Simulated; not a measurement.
# Band structure of Ga₂STe monolayer

Ga₂STe monolayer, with a = 3.837 Å in the plane. These bands were computed with r²SCAN (a plane-wave cutoff of 500 eV and 12 × 12 × 1 k-points). Zero is the top of the valence band.

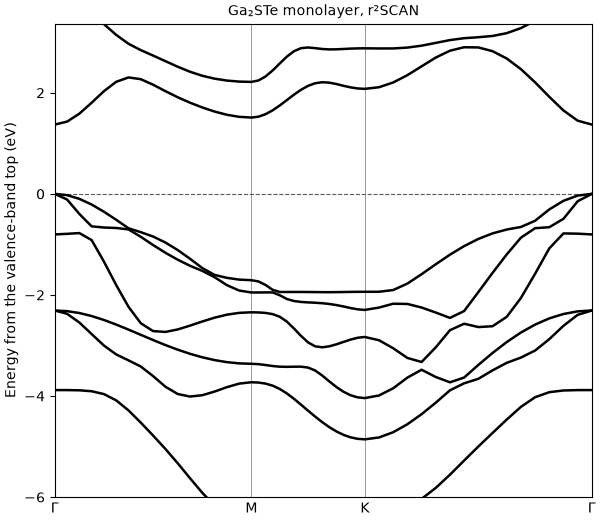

## Exercises

1. Where on the path is the highest filled state?
2. Where does the lowest empty state lie?
3. Is the gap on this path direct, and how large is it?

## Answers

1. At Γ.
2. At Γ.
3. Direct, 1.37 eV.

Spin–orbit coupling is left out.

Measured cost: 20 s on 4 threads of Intel Xeon Platinum 8488C (Sapphire Rapids), shared host (SCF, bands and DOS, r2SCAN-D4, Ga2TeS, 4 atoms, k-mesh 12×12×1, cutoff 500 eV).
